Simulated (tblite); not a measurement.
Run report: C₃H₁₁BO₃Si, geometry relaxation (part 1 of 2)

The run: geometry relaxation of C₃H₁₁BO₃Si. Method and program: GFN2-xTB geometry optimisation, gas phase (tblite 0.8.0).

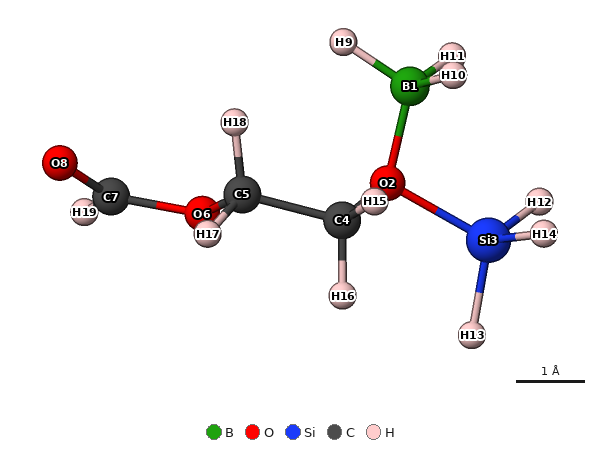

*The input geometry (ball-and-stick view, seen on its broad side; atoms are numbered from 1 in the order of the input).*

Input
```
{"job": {"xc": "GFN2-xTB", "basis": "xTB", "kind": "relax"}, "charge": 0, "multiplicity": 1}
B     -1.261900     1.229400     0.649800
O     -0.795100    -0.170900     0.437100
Si    -2.189800    -1.201500     0.534600
C     -0.195100    -0.324800    -0.852300
C      1.241500     0.201400    -0.865200
O      1.979900    -0.343900     0.210900
C      3.328500    -0.029700     0.434700
O      3.955500     0.760900    -0.318300
H     -0.341200     1.978200     0.700800
H     -2.012600     1.590700    -0.215900
H     -1.826300     1.342000     1.702900
H     -2.870900    -1.037500     1.833900
H     -1.800400    -2.604900     0.410000
H     -3.135200    -0.865600    -0.554000
H     -0.790700     0.152400    -1.660700
H     -0.103700    -1.412000    -1.096000
H      1.720900    -0.087300    -1.829900
H      1.245700     1.306400    -0.815500
H      3.841200    -0.474100     1.285500
```

The first line tells a small driver script what to run in tblite; the rest is the geometry in Å.

Run as:
```bash
OMP_NUM_THREADS=1 python <driver script> task.json out
```

What the program printed
```
step      E/eV     max force
  0    -740.12508    4.939
  1    -740.46138    5.590
  2    -740.71904    1.133
  3    -740.80772    0.853
  4    -740.90032    0.532
  5    -740.92314    0.400
  6    -740.94900    0.312
  7    -740.96171    0.274
  8    -740.97305    0.218
  9    -740.98375    0.325
 10    -740.99925    0.365
 11    -741.01595    0.337
 12    -741.03149    0.329
 13    -741.04443    0.335
 14    -741.05668    0.282
 15    -741.06742    0.217
 16    -741.07381    0.177
 17    -741.07716    0.171
 18    -741.07965    0.131
 19    -741.08235    0.148
 20    -741.08520    0.152
 21    -741.08804    0.170
 22    -741.09116    0.150
 23    -741.09474    0.169
 24    -741.09819    0.181
 25    -741.10069    0.108
 26    -741.10249    0.099
 27    -741.10447    0.102
 28    -741.10733    0.178
 29    -741.11071    0.190
 30    -741.11369    0.113
 31    -741.11607    0.139
 32    -741.11867    0.151
 33    -741.12251    0.207
 34    -741.12799    0.251
 35    -741.13469    0.208
 36    -741.14184    0.213
 37    -741.14863    0.169
 38    -741.15428    0.178
 39    -741.15907    0.196
 40    -741.16419    0.163
 41    -741.17080    0.219
 42    -741.17712    0.567
 43    -741.18071    0.360
 44    -741.19360    0.167
 45    -741.20082    0.180
 46    -741.21176    0.213
 47    -741.21800    0.293
 48    -741.22544    0.198
 49    -741.23081    0.125
 50    -741.23361    0.143
 51    -741.23685    0.133
 52    -741.24107    0.123
 53    -741.24401    0.136
 54    -741.24685    0.125
 55    -741.25016    0.146
 56    -741.25311    0.140
 57    -741.25564    0.099
 58    -741.25798    0.159
 59    -741.26033    0.130
 60    -741.26246    0.179
 61    -741.26434    0.105
 62    -741.26557    0.076
 63    -741.26647    0.070
 64    -741.26761    0.108
 65    -741.26845    0.086
 66    -741.26919    0.070
 67    -741.26982    0.049
 68    -741.27038    0.062
 69    -741.27092    0.071
 70    -741.27156    0.054
 71    -741.27235    0.068
 72    -741.27343    0.083
 73    -741.27497    0.117
 74    -741.27708    0.131
 75    -741.27904    0.115
 76    -741.28097    0.092
 77    -741.28233    0.100
 78    -741.28369    0.137
 79    -741.28556    0.119
 80    -741.28938    0.140
 81    -741.29379    0.137
 82    -741.29784    0.165
 83    -741.30303    0.228
 84    -741.30650    0.260
 85    -741.31301    0.197
 86    -741.31783    0.136
 87    -741.32201    0.118
 88    -741.32325    0.084
 89    -741.32491    0.072
 90    -741.32591    0.122
 91    -741.32715    0.109
 92    -741.32809    0.103
 93    -741.32883    0.048
 94    -741.32939    0.050
 95    -741.32998    0.066
 96    -741.33066    0.086
 97    -741.33172    0.096
 98    -741.33291    0.091
 99    -741.33427    0.103
100    -741.33572    0.110
101    -741.33733    0.121
102    -741.33905    0.119
103    -741.34091    0.129
104    -741.34298    0.114
105    -741.34514    0.102
106    -741.34583    0.155
107    -741.34772    0.110
108    -741.34855    0.062
109    -741.34975    0.064
110    -741.35028    0.062
111    -741.35126    0.061
112    -741.35190    0.051
113    -741.35256    0.046
114    -741.35313    0.046
115    -741.35355    0.061
116    -741.35395    0.060
117    -741.35434    0.042
118    -741.35487    0.036
119    -741.35518    0.042
120    -741.35571    0.042
121    -741.35604    0.040
122    -741.35640    0.046
123    -741.35681    0.050
124    -741.35735    0.054
125    -741.35794    0.060
126    -741.35840    0.065
127    -741.35891    0.058
128    -741.35948    0.048
129    -741.36039    0.037
130    -741.36096    0.045
131    -741.36163    0.062
132    -741.36211    0.076
133    -741.36267    0.071
134    -741.36314    0.045
135    -741.36350    0.047
136    -741.36387    0.043
137    -741.36428    0.061
138    -741.36462    0.058
139    -741.36499    0.044
140    -741.36539    0.057
141    -741.36591    0.064
142    -741.36647    0.066
143    -741.36688    0.048
144    -741.36712    0.030
145    -741.36731    0.036
146    -741.36755    0.036
147    -741.36790    0.044
148    -741.36826    0.038
149    -741.36852    0.036
150    -741.36870    0.028
151    -741.36883    0.024
152    -741.36894    0.021
153    -741.36902    0.018
154    -741.36907    0.017
155    -741.36912    0.017
156    -741.36917    0.017
157    -741.36921    0.014
158    -741.36924    0.009
159    -741.36926    0.008
160    -741.36927    0.010
161    -741.36929    0.012
162    -741.36931    0.011
163    -741.36933    0.011
164    -741.36936    0.011
165    -741.36940    0.017
166    -741.36943    0.017
167    -741.36946    0.012
168    -741.36949    0.012
169    -741.36953    0.014
170    -741.36957    0.019
171    -741.36962    0.016
172    -741.36966    0.016
173    -741.36970    0.014
174    -741.36975    0.018
175    -741.36979    0.018
176    -741.36983    0.014
177    -741.36986    0.012
178    -741.36987    0.009
179    -741.36989    0.010
180    -741.36990    0.011
181    -741.36993    0.013
182    -741.36995    0.013
183    -741.36997    0.011
184    -741.36998    0.011
185    -741.37000    0.008
186    -741.37002    0.012
187    -741.37003    0.011
188    -741.37005    0.008
189    -741.37006    0.010
190    -741.37007    0.007
191    -741.37008    0.006
192    -741.37008    0.006
193    -741.37009    0.004
194    -741.37009    0.004
195    -741.37009    0.004
196    -741.37009    0.004
197    -741.37009    0.004
198    -741.37010    0.002
```

Trajectory as extended XYZ (Å, eV, eV/Å), 12 frames, from step=0 to step=198
```
19
Properties=species:S:1:pos:R:3:forces:R:3 step=0 energy=-740.12508
B    -1.2619    1.2294    0.6498   -0.4580   2.3910   0.7770
O    -0.7951   -0.1709    0.4371   -1.0150  -2.0400  -1.3840
Si   -2.1898   -1.2015    0.5346   -0.5690   0.1620   0.5720
C    -0.1951   -0.3248   -0.8523    0.7510  -0.8800   0.0600
C     1.2415    0.2014   -0.8652    0.6020   0.8220  -0.6850
O     1.9799   -0.3439    0.2109    2.2960  -0.2620   1.2660
C     3.3285   -0.0297    0.4347   -0.1520   3.0300  -3.8970
O     3.9555    0.7609   -0.3183   -2.2210  -2.7280   2.4780
H    -0.3412    1.9782    0.7008    0.3970  -0.0200  -0.1610
H    -2.0126    1.5907   -0.2159   -0.0040  -0.1700  -0.2190
H    -1.8263    1.3420    1.7029   -0.0190  -0.4240   0.0130
H    -2.8709   -1.0375    1.8339    0.4640   0.1000  -0.3120
H    -1.8004   -2.6049    0.4100    0.4150   0.1250  -0.1080
H    -3.1352   -0.8656   -0.5540    0.3410  -0.0460   0.1450
H    -0.7907    0.1524   -1.6607    0.3400  -0.0160   0.5900
H    -0.1037   -1.4120   -1.0960   -0.2800   0.4670   0.2650
H     1.7209   -0.0873   -1.8299   -0.1920   0.1330   0.3960
H     1.2457    1.3064   -0.8155    0.0530  -0.3030   0.1320
H     3.8412   -0.4741    1.2855   -0.7480  -0.3400   0.0740
19
Properties=species:S:1:pos:R:3:forces:R:3 step=18 energy=-741.07965
B    -1.2760    1.4141    0.6597    0.0040   0.0070  -0.0400
O    -0.9713   -0.1784    0.2515    0.0330  -0.0730  -0.0330
Si   -2.2250   -1.2427    0.5198   -0.0440  -0.0910   0.0230
C    -0.1675   -0.3849   -0.8892    0.0450   0.0350  -0.0250
C     1.2360    0.1871   -0.7940    0.0330  -0.0030   0.0150
O     1.9669   -0.4304    0.2694   -0.0430  -0.0070   0.0060
C     3.2211   -0.0201    0.3707   -0.0140   0.0470  -0.0320
O     3.7589    0.7450   -0.3731    0.1110   0.0010   0.0700
H    -0.2241    1.9502    0.7127   -0.0150   0.0560   0.0250
H    -1.9846    1.7987   -0.2149    0.0570   0.0480  -0.0110
H    -1.8137    1.3399    1.7124    0.0090   0.0060  -0.0470
H    -2.6313   -0.9618    1.8775   -0.0240  -0.0390   0.0410
H    -1.6004   -2.5611    0.3483   -0.0120   0.0490   0.0130
H    -3.2381   -1.0374   -0.5224   -0.0100  -0.0450   0.0870
H    -0.6501    0.0891   -1.7522    0.0000  -0.0390  -0.0260
H    -0.0823   -1.4640   -1.0643   -0.0550   0.0550  -0.0160
H     1.7541   -0.0101   -1.7401    0.0210   0.0400  -0.0050
H     1.2150    1.2664   -0.6232   -0.0300  -0.0020  -0.0070
H     3.7027   -0.4904    1.2438   -0.0650  -0.0440  -0.0400
19
Properties=species:S:1:pos:R:3:forces:R:3 step=36 energy=-741.14184
B    -1.2697    1.4462    0.5676   -0.0310   0.0000   0.0160
O    -1.0124   -0.1505    0.1524   -0.0030   0.1330  -0.1660
Si   -2.1471   -1.2826    0.6159    0.0950   0.0370   0.0150
C    -0.1878   -0.3394   -0.9795    0.1070  -0.0320  -0.0300
C     1.2021    0.2691   -0.8343    0.0620  -0.0620   0.0410
O     1.8967   -0.4399    0.1985   -0.0810  -0.0300   0.0720
C     3.1550   -0.1004    0.4254   -0.0350   0.0140  -0.1320
O     3.7835    0.7104   -0.1872    0.0200  -0.0560   0.1250
H    -0.1969    1.8885    0.8190   -0.1470   0.0640   0.0350
H    -1.8059    1.9291   -0.3821    0.1200  -0.0620   0.0390
H    -1.9731    1.3809    1.5201   -0.0040  -0.0110  -0.0610
H    -2.4099   -1.0374    2.0165    0.0420   0.0270   0.0710
H    -1.4353   -2.5455    0.4040   -0.0210  -0.0240  -0.0550
H    -3.3342   -1.1759   -0.2337    0.0260  -0.0210  -0.0270
H    -0.6514    0.0918   -1.8769   -0.0830   0.0590   0.1710
H    -0.0585   -1.4140   -1.1376   -0.0580  -0.0640  -0.0130
H     1.7471    0.1591   -1.7786    0.0170  -0.0150   0.0030
H     1.1468    1.3316   -0.5818    0.0110  -0.0720   0.0170
H     3.5409   -0.7117    1.2650   -0.0380   0.1150  -0.1230
19
Properties=species:S:1:pos:R:3:forces:R:3 step=54 energy=-741.24685
B    -1.3515    1.4977    0.4242   -0.0410   0.0190  -0.0080
O    -1.0468   -0.0815    0.0141   -0.0510   0.0110  -0.1010
Si   -1.8605   -1.2961    0.7987    0.0250  -0.0060   0.0280
C    -0.2402   -0.2571   -1.1228    0.0660   0.0570  -0.0530
C     1.1585    0.2850   -0.8696    0.0150  -0.0330   0.0390
O     1.7630   -0.5700    0.1061   -0.0190  -0.0580  -0.0330
C     2.9873   -0.2679    0.4987   -0.0080   0.0350  -0.0110
O     3.6579    0.6348    0.1021    0.0630   0.0860  -0.0450
H    -0.4692    1.8374    1.1492   -0.0910  -0.0640  -0.0580
H    -1.3831    2.0779   -0.6142    0.0000  -0.0060   0.0390
H    -2.4124    1.4388    0.9564    0.0480  -0.0010   0.0280
H    -1.7296   -1.0187    2.2188    0.0130  -0.0070  -0.0200
H    -1.1433   -2.5081    0.3854   -0.0100   0.0310   0.0300
H    -3.2293   -1.3224    0.2866   -0.0260   0.0010   0.0210
H    -0.6810    0.2857   -1.9652   -0.0400   0.0150   0.0190
H    -0.1808   -1.3227   -1.3707    0.0060   0.0620   0.0260
H     1.7552    0.2911   -1.7895   -0.0060  -0.0410   0.0760
H     1.0907    1.3039   -0.4745    0.0540  -0.0500  -0.0210
H     3.3052   -0.9985    1.2587    0.0050  -0.0500   0.0420
```

Cost: the GFN2-xTB geometry optimisation behind this (19 atoms in its input) needed 1.5 s of wall time on one thread of Intel Xeon Platinum 8488C. The host was shared with other jobs, which can slow a run.
